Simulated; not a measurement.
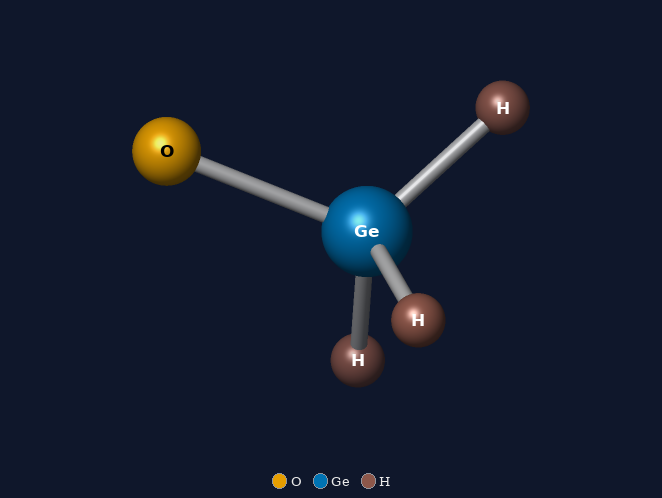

The species is neutral and a spin doublet. Geometry: atoms displaced at random (about 0.1 Å) from a stationary point of GFN2-xTB. Method: UKS PBE0-D4/def2-TZVPP.

What does the calculation give?

The species is GeH₃O (`[O][GeH3]`).
- dipole moment: 1.66 D
- HOMO energy (Kohn–Sham orbital): −8.49 eV
- ⟨S²⟩ of the determinant: 0.755

Cost: the PBE0-D4/def2-TZVPP run behind this (5 atoms in its input) needed 3.9 s of wall time on 4 threads (processor not recorded). The program was a development build.
